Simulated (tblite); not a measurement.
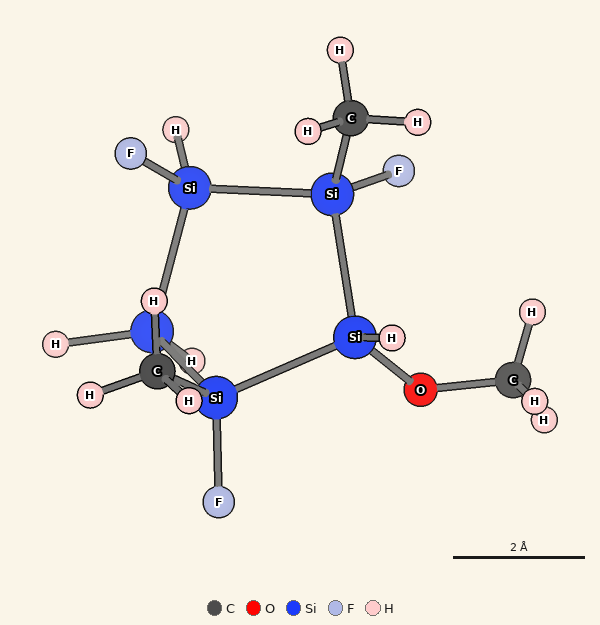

*The structure as given in the input (ball-and-stick view, seen at a tilt).*

Bond lengths as drawn: C–H 1.08 to 1.10 Å, C–O 1.43 Å, C–Si 1.84 to 1.85 Å, F–Si 1.61 Å, H–Si 1.48 to 1.49 Å, O–Si 1.66 Å and Si–Si 2.30 to 2.33 Å.

## Run report: C3H13F3OSi5, geometry relaxation (part 1 of 2)

The run: geometry relaxation of C3H13F3OSi5, SMILES CO[Si@H]1[Si@@](C)(F)[Si@H](F)[SiH2][Si@@]1(C)F. Method and program: GFN2-xTB geometry optimisation, gas phase (tblite 0.8.0).

**Input**
```
{"job": {"xc": "GFN2-xTB", "basis": "xTB", "kind": "relax"}, "charge": 0, "multiplicity": 1}
C      3.674800    -0.184500    -0.107900
O      2.425300    -0.762000    -0.501300
Si     1.065500    -0.415800     0.387000
Si    -0.608100    -1.963700    -0.050500
C     -1.818300    -2.006000     1.353700
F     -0.023100    -3.447900    -0.249600
Si    -1.584400    -1.155300    -1.973200
Si    -1.834200     1.066900    -1.363000
F     -3.034800     1.167200    -0.301400
Si     0.129800     1.605000    -0.303900
C     -0.198900     2.675000     1.153200
F      1.141200     2.372900    -1.286900
H      4.434800    -0.540500    -0.782000
H      3.634600     0.910100    -0.185200
H      3.943900    -0.473500     0.910600
H      1.390600    -0.367300     1.845100
H     -1.346700    -2.354100     2.273400
H     -2.241600    -1.021500     1.552300
H     -2.651800    -2.676000     1.134200
H     -0.671600    -1.279400    -3.137000
H     -2.893300    -1.810500    -2.259900
H     -2.149600     1.943900    -2.527600
H     -0.647000     3.633600     0.869800
H      0.723200     2.908200     1.688000
H     -0.871200     2.199300     1.871400
```

The first line tells a small driver script what to run in tblite; the rest is the geometry in Å.

Hardware: 1 CPU thread, shared host.

Run as:
```bash
OMP_NUM_THREADS=1 python <driver script> task.json out
```

**What the program printed**
```
step      E/eV     max force
  0   -1091.78717    1.710
  1   -1091.93006    0.765
  2   -1091.98779    0.451
  3   -1092.02172    0.522
  4   -1092.06205    0.470
  5   -1092.10542    0.470
  6   -1092.14616    0.458
  7   -1092.17721    0.388
  8   -1092.19625    0.248
  9   -1092.20629    0.169
 10   -1092.21256    0.147
 11   -1092.21754    0.177
 12   -1092.22179    0.138
 13   -1092.22626    0.159
 14   -1092.23132    0.146
 15   -1092.23677    0.191
 16   -1092.24201    0.192
 17   -1092.24673    0.151
 18   -1092.25095    0.153
 19   -1092.25490    0.131
 20   -1092.25890    0.182
 21   -1092.26310    0.178
 22   -1092.26739    0.138
 23   -1092.27149    0.126
 24   -1092.27511    0.128
 25   -1092.27825    0.134
 26   -1092.28119    0.116
 27   -1092.28404    0.114
 28   -1092.28662    0.114
 29   -1092.28903    0.141
 30   -1092.29164    0.155
 31   -1092.29455    0.142
 32   -1092.29724    0.104
 33   -1092.29911    0.084
 34   -1092.30037    0.086
 35   -1092.30156    0.074
 36   -1092.30299    0.082
 37   -1092.30448    0.089
 38   -1092.30581    0.085
 39   -1092.30714    0.077
 40   -1092.30875    0.090
 41   -1092.31061    0.102
 42   -1092.31237    0.103
 43   -1092.31390    0.091
 44   -1092.31547    0.086
 45   -1092.31732    0.097
 46   -1092.31933    0.106
 47   -1092.32130    0.118
 48   -1092.32320    0.098
 49   -1092.32520    0.117
 50   -1092.32746    0.126
 51   -1092.32960    0.107
 52   -1092.33112    0.080
 53   -1092.33227    0.093
 54   -1092.33345    0.090
 55   -1092.33459    0.086
 56   -1092.33547    0.089
 57   -1092.33614    0.059
 58   -1092.33673    0.058
 59   -1092.33733    0.065
 60   -1092.33786    0.061
 61   -1092.33829    0.051
 62   -1092.33870    0.048
 63   -1092.33916    0.049
 64   -1092.33963    0.053
 65   -1092.34003    0.047
 66   -1092.34035    0.035
 67   -1092.34035    0.035
 68   -1092.34049    0.028
 69   -1092.34080    0.023
 70   -1092.34088    0.028
 71   -1092.34105    0.029
 72   -1092.34115    0.027
 73   -1092.34131    0.028
 74   -1092.34147    0.029
 75   -1092.34166    0.042
 76   -1092.34188    0.048
 77   -1092.34216    0.038
 78   -1092.34247    0.044
 79   -1092.34275    0.044
 80   -1092.34297    0.037
 81   -1092.34317    0.033
 82   -1092.34336    0.042
 83   -1092.34355    0.039
 84   -1092.34372    0.029
 85   -1092.34388    0.034
 86   -1092.34404    0.029
 87   -1092.34419    0.024
 88   -1092.34431    0.025
 89   -1092.34440    0.025
 90   -1092.34451    0.025
 91   -1092.34461    0.023
 92   -1092.34472    0.029
 93   -1092.34480    0.026
 94   -1092.34487    0.020
 95   -1092.34494    0.022
 96   -1092.34500    0.016
 97   -1092.34505    0.014
 98   -1092.34508    0.016
 99   -1092.34512    0.016
100   -1092.34516    0.018
101   -1092.34521    0.021
102   -1092.34526    0.018
103   -1092.34529    0.013
104   -1092.34532    0.012
105   -1092.34535    0.014
106   -1092.34538    0.014
107   -1092.34542    0.013
108   -1092.34545    0.012
109   -1092.34548    0.016
110   -1092.34553    0.018
111   -1092.34559    0.020
112   -1092.34564    0.015
113   -1092.34568    0.011
114   -1092.34571    0.012
115   -1092.34574    0.014
116   -1092.34578    0.016
117   -1092.34581    0.013
118   -1092.34584    0.012
119   -1092.34587    0.011
120   -1092.34590    0.018
121   -1092.34594    0.020
122   -1092.34597    0.014
123   -1092.34600    0.011
124   -1092.34603    0.011
125   -1092.34606    0.019
126   -1092.34610    0.022
127   -1092.34614    0.015
128   -1092.34616    0.011
129   -1092.34618    0.010
130   -1092.34620    0.015
131   -1092.34623    0.016
132   -1092.34627    0.015
133   -1092.34631    0.018
134   -1092.34635    0.018
135   -1092.34640    0.022
136   -1092.34643    0.016
137   -1092.34645    0.008
138   -1092.34645    0.006
139   -1092.34646    0.009
140   -1092.34647    0.012
141   -1092.34649    0.012
142   -1092.34650    0.011
143   -1092.34652    0.012
144   -1092.34654    0.014
145   -1092.34656    0.012
146   -1092.34657    0.008
147   -1092.34658    0.006
148   -1092.34659    0.009
149   -1092.34659    0.009
150   -1092.34660    0.006
151   -1092.34660    0.006
152   -1092.34661    0.006
153   -1092.34662    0.010
154   -1092.34663    0.009
155   -1092.34663    0.005
156   -1092.34664    0.005
157   -1092.34665    0.008
158   -1092.34666    0.009
159   -1092.34666    0.006
160   -1092.34667    0.006
161   -1092.34668    0.007
162   -1092.34669    0.009
163   -1092.34669    0.008
164   -1092.34670    0.006
165   -1092.34671    0.006
166   -1092.34672    0.012
167   -1092.34673    0.017
168   -1092.34675    0.017
169   -1092.34677    0.011
170   -1092.34678    0.008
171   -1092.34679    0.007
172   -1092.34680    0.010
173   -1092.34681    0.008
174   -1092.34681    0.008
175   -1092.34682    0.007
176   -1092.34683    0.010
177   -1092.34684    0.011
178   -1092.34686    0.009
179   -1092.34687    0.007
180   -1092.34687    0.006
181   -1092.34688    0.006
182   -1092.34688    0.005
183   -1092.34688    0.005
184   -1092.34689    0.005
185   -1092.34689    0.007
186   -1092.34690    0.007
187   -1092.34690    0.005
188   -1092.34691    0.007
189   -1092.34692    0.007
190   -1092.34693    0.010
191   -1092.34695    0.009
192   -1092.34696    0.009
193   -1092.34697    0.009
194   -1092.34699    0.011
195   -1092.34700    0.009
196   -1092.34701    0.008
197   -1092.34702    0.007
198   -1092.34703    0.009
199   -1092.34705    0.012
200   -1092.34706    0.011
201   -1092.34707    0.007
202   -1092.34708    0.009
203   -1092.34709    0.011
204   -1092.34709    0.008
205   -1092.34710    0.007
206   -1092.34711    0.006
207   -1092.34712    0.005
208   -1092.34712    0.005
209   -1092.34713    0.005
210   -1092.34713    0.006
211   -1092.34714    0.006
212   -1092.34715    0.006
213   -1092.34715    0.005
214   -1092.34716    0.005
215   -1092.34716    0.006
216   -1092.34717    0.005
217   -1092.34717    0.005
218   -1092.34718    0.004
```

**Trajectory as extended XYZ (Å, eV, eV/Å), 12 frames, from step=0 to step=218**
```
25
Properties=species:S:1:pos:R:3:forces:R:3 step=0 energy=-1091.78717
C     3.6748   -0.1845   -0.1079   -0.6950  -0.0150  -0.2840
O     2.4253   -0.7620   -0.5013    0.3280   0.4900   1.0610
Si    1.0655   -0.4158    0.3870    0.2870  -0.1740   0.0570
Si   -0.6081   -1.9637   -0.0505    0.9670   0.5010  -0.8010
C    -1.8183   -2.0060    1.3537   -0.6290  -0.1650   0.7770
F    -0.0231   -3.4479   -0.2496    0.1050  -0.6650   0.0610
Si   -1.5844   -1.1553   -1.9732   -0.5860  -0.2920  -0.2430
Si   -1.8342    1.0669   -1.3630    0.5300   0.1920  -1.4340
F    -3.0348    1.1672   -0.3014   -0.4300   0.1550   0.2640
Si    0.1298    1.6050   -0.3039   -0.0890  -1.2680  -0.1950
C    -0.1989    2.6750    1.1532   -0.1390   1.2010   1.2090
F     1.1412    2.3729   -1.2869    0.3780   0.4970  -0.4400
H     4.4348   -0.5405   -0.7820    0.2210  -0.2250  -0.3080
H     3.6346    0.9101   -0.1852   -0.0890  -0.2200   0.0920
H     3.9439   -0.4735    0.9106   -0.1530   0.0490  -0.0800
H     1.3906   -0.3673    1.8451    0.1520   0.0000  -0.1890
H    -1.3467   -2.3541    2.2734   -0.1480   0.0220  -0.0280
H    -2.2416   -1.0215    1.5523    0.0720  -0.1280  -0.0370
H    -2.6518   -2.6760    1.1342    0.0950   0.0750   0.1170
H    -0.6716   -1.2794   -3.1370   -0.3250  -0.0030   0.1540
H    -2.8933   -1.8105   -2.2599    0.3270   0.1040  -0.1950
H    -2.1496    1.9439   -2.5276   -0.2520  -0.1010   0.4600
H    -0.6470    3.6336    0.8698    0.0440  -0.1750   0.1200
H     0.7232    2.9082    1.6880   -0.0860   0.0610   0.0690
H    -0.8712    2.1993    1.8714    0.1150   0.0860  -0.2080
25
Properties=species:S:1:pos:R:3:forces:R:3 step=19 energy=-1092.25490
C     3.6747   -0.2055   -0.1259   -0.0140  -0.0270  -0.0030
O     2.4264   -0.8154   -0.2709   -0.0380  -0.0040  -0.0310
Si    1.0641   -0.4214    0.5393   -0.0150  -0.0680   0.0770
Si   -0.5379   -1.9909   -0.1083    0.0760  -0.0470   0.0560
C    -1.7781   -2.0479    1.3333   -0.0260   0.0360   0.0100
F    -0.0661   -3.5522   -0.1957    0.0530  -0.0090  -0.0730
Si   -1.6398   -1.2034   -2.0299    0.0190   0.0300  -0.0090
Si   -1.7712    1.0950   -1.5333   -0.0130  -0.1280   0.0270
F    -2.9634    1.2049   -0.4057    0.0680  -0.0350  -0.0910
Si    0.1143    1.5962   -0.2374    0.0970  -0.0060   0.0440
C    -0.1983    2.7793    1.2183   -0.0040   0.0140   0.0010
F     1.1531    2.4307   -1.2042   -0.0180  -0.0370   0.0340
H     4.3510   -0.6229   -0.8730   -0.0460   0.0340   0.0040
H     3.5962    0.8767   -0.2609    0.0230  -0.0560  -0.0410
H     4.0752   -0.4082    0.8715    0.0150   0.0430  -0.0480
H     1.4600   -0.3696    1.9724   -0.0830   0.0290  -0.0300
H    -1.3278   -2.3767    2.2643    0.0760   0.0000   0.0160
H    -2.1850   -1.0575    1.4997   -0.0780   0.0690   0.0510
H    -2.6127   -2.7125    1.1401   -0.0290  -0.0350  -0.0780
H    -0.8268   -1.3974   -3.2439    0.0190   0.0410   0.0070
H    -2.9042   -1.8576   -2.3958   -0.0610   0.0120   0.0390
H    -2.3125    2.0334   -2.5188   -0.0010   0.0230  -0.0090
H    -0.6431    3.7154    0.9002   -0.0100   0.0740  -0.0360
H     0.7211    3.0105    1.7478    0.0300   0.0550   0.0430
H    -0.8801    2.3213    1.9259   -0.0390  -0.0080   0.0400
25
Properties=species:S:1:pos:R:3:forces:R:3 step=39 energy=-1092.30714
C     3.6202   -0.2286   -0.2057   -0.0340   0.0240  -0.0080
O     2.3766   -0.8582   -0.1506    0.0010   0.0050  -0.0040
Si    1.0311   -0.4365    0.6643    0.0140   0.0200  -0.0220
Si   -0.5014   -2.0101   -0.1063    0.0170   0.0060   0.0710
C    -1.7764   -2.0928    1.3069   -0.0160  -0.0110  -0.0170
F     0.0143   -3.5489   -0.2828    0.0050  -0.0170   0.0260
Si   -1.5819   -1.2161   -2.0317   -0.0260   0.0660  -0.0210
Si   -1.6771    1.0735   -1.5175    0.0310  -0.0250  -0.0400
F    -2.9306    1.0986   -0.4577    0.0130   0.0730  -0.0100
Si    0.1364    1.6033   -0.1161   -0.0410   0.0080   0.0390
C    -0.2165    2.8887    1.2515    0.0020   0.0110  -0.0040
F     1.2425    2.3571   -1.0762   -0.0080  -0.0060   0.0240
H     4.2090   -0.7115   -0.9867    0.0070   0.0030   0.0510
H     3.5111    0.8313   -0.4416   -0.0370   0.0190  -0.0350
H     4.1365   -0.3164    0.7534    0.0070  -0.0360  -0.0390
H     1.3508   -0.3749    2.1106    0.0300  -0.0130   0.0080
H    -1.3336   -2.4052    2.2502   -0.0270   0.0040  -0.0490
H    -2.2124   -1.1082    1.4575   -0.0150  -0.0510   0.0250
H    -2.5899   -2.7772    1.0859    0.0160  -0.0090   0.0040
H    -0.8484   -1.4282   -3.2896    0.0250  -0.0090   0.0030
H    -2.9048   -1.8029   -2.3055    0.0140  -0.0040   0.0040
H    -2.1779    2.0294   -2.5163    0.0090  -0.0270   0.0720
H    -0.6389    3.8045    0.8445    0.0120  -0.0270  -0.0150
H     0.6819    3.1622    1.8019   -0.0140  -0.0150  -0.0240
H    -0.9317    2.4912    1.9667    0.0150   0.0120  -0.0380
25
Properties=species:S:1:pos:R:3:forces:R:3 step=59 energy=-1092.33733
C     3.5327   -0.2083   -0.3128   -0.0010  -0.0110  -0.0070
O     2.3118   -0.8646   -0.1554    0.0130   0.0070   0.0080
Si    1.0321   -0.4591    0.7701    0.0280   0.0360  -0.0180
Si   -0.4890   -2.0223   -0.0306   -0.0540  -0.0060   0.0360
C    -1.8422   -2.2155    1.2946   -0.0060  -0.0060   0.0080
F     0.0876   -3.5414   -0.1976   -0.0090   0.0040  -0.0130
Si   -1.5263   -1.1879   -1.9738   -0.0200  -0.0210  -0.0110
Si   -1.5932    1.1061   -1.4822   -0.0040   0.0070  -0.0270
F    -2.8823    1.2322   -0.4740   -0.0010  -0.0010  -0.0160
Si    0.1728    1.5927   -0.0157   -0.0020  -0.0300  -0.0070
C    -0.2251    2.9674    1.2388   -0.0010   0.0150   0.0030
F     1.3327    2.2915   -0.9548    0.0110   0.0090   0.0030
H     4.1105   -0.7419   -1.0675   -0.0090  -0.0040  -0.0070
H     3.3777    0.8217   -0.6391    0.0080  -0.0150   0.0180
H     4.0912   -0.2053    0.6260   -0.0100   0.0250  -0.0100
H     1.4603   -0.4338    2.1888    0.0120   0.0070  -0.0030
H    -1.4444   -2.5329    2.2548   -0.0070  -0.0130  -0.0190
H    -2.3595   -1.2729    1.4506   -0.0010  -0.0290  -0.0090
H    -2.5832   -2.9490    0.9905    0.0050   0.0110   0.0270
H    -0.7659   -1.4205   -3.2125    0.0060   0.0090  -0.0040
H    -2.8465   -1.7781   -2.2627    0.0310   0.0260  -0.0040
H    -2.0102    2.0826   -2.4988    0.0050  -0.0490   0.0210
H    -0.5971    3.8470    0.7206   -0.0030   0.0340   0.0260
H     0.6408    3.2708    1.8210    0.0180  -0.0030   0.0080
H    -0.9961    2.6455    1.9309   -0.0070  -0.0010  -0.0040
```

Cost: the GFN2-xTB geometry optimisation behind this (25 atoms in its input) took 3.1 s of wall time on one thread of Arm Neoverse V2. The machine was shared with other jobs, which can slow a run.
